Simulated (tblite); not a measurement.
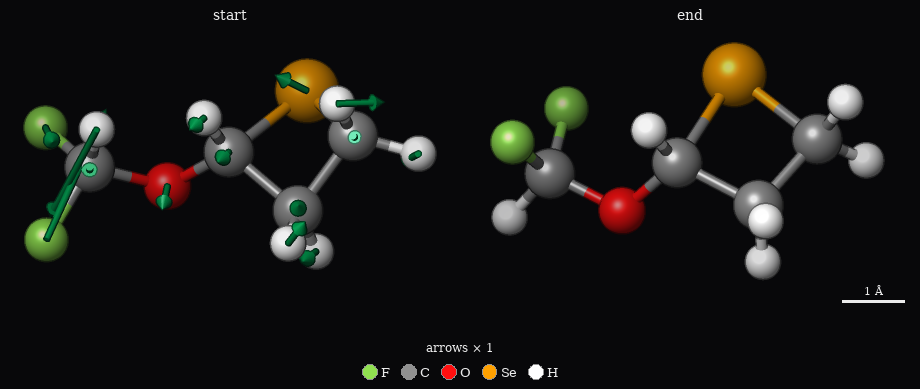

The structure of C4H6F2OSe (charge +1, multiplicity 2) before (left) and after (right) a relaxation, at one scale. The green arrows give the displacements, at their true length.

The picture is a ball-and-stick view, seen at a tilt.

Method: tblite, GFN2-xTB geometry optimisation, gas phase. 

**Describe what moved and what it gained.**

Over 174 geometry steps the energy falls by 32.7 kcal/mol. The atom that moves furthest after the best rigid fit is an F atom (2.75 Å). By element the largest moves are F 2.75 Å, H 2.42 Å, Se 0.72 Å, O 0.68 Å, C 0.51 Å. Near-neighbour distances that change, for instance: C–Se 1.957 → 2.055 Å, C–O 1.410 → 1.363 Å, C–F 1.407 → 1.361 Å, C–H 1.127 → 1.098 Å. Bond angles that change, for instance: C–C–C 87.9° → 99.0°, Se–C–H 114.7° → 106.4°, C–C–Se 88.4° → 96.1°. Groups turn about C–O by about 180°, C–O by about 50°. Cost: 0.74 s on 1 thread of AMD EPYC 9B45, on a shared host.
